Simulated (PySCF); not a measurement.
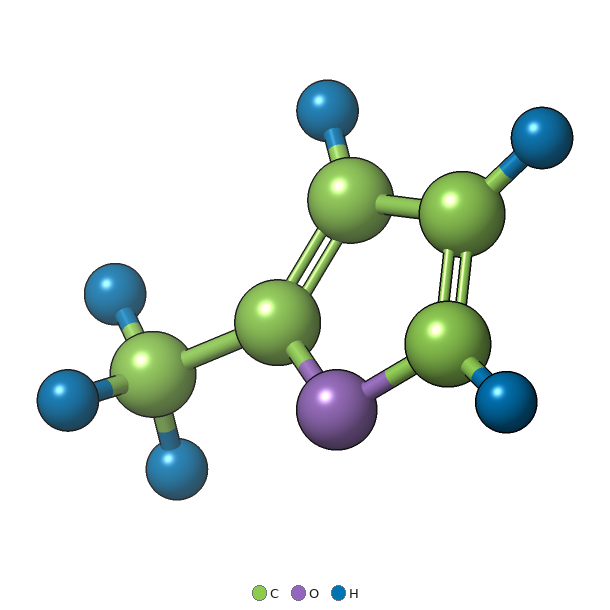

Computed geometry: PBE0-D3(BJ)/def2-SVP optimisation. No frequency run is at hand to confirm it as a minimum.

Give the structural formula.

SMILES: Cc1ccco1

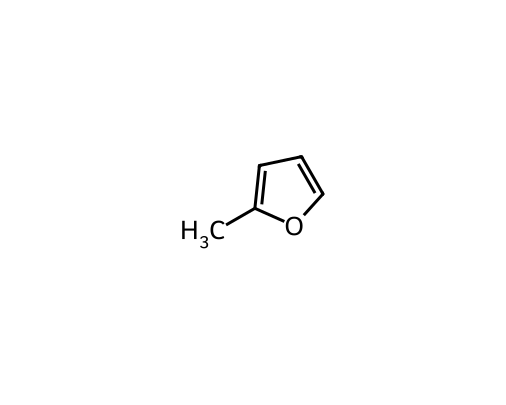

Cost: the PBE0-D3(BJ)/def2-SVP geometry optimisation behind this (12 atoms in its input) took 40 s of wall time on one thread (processor not recorded).
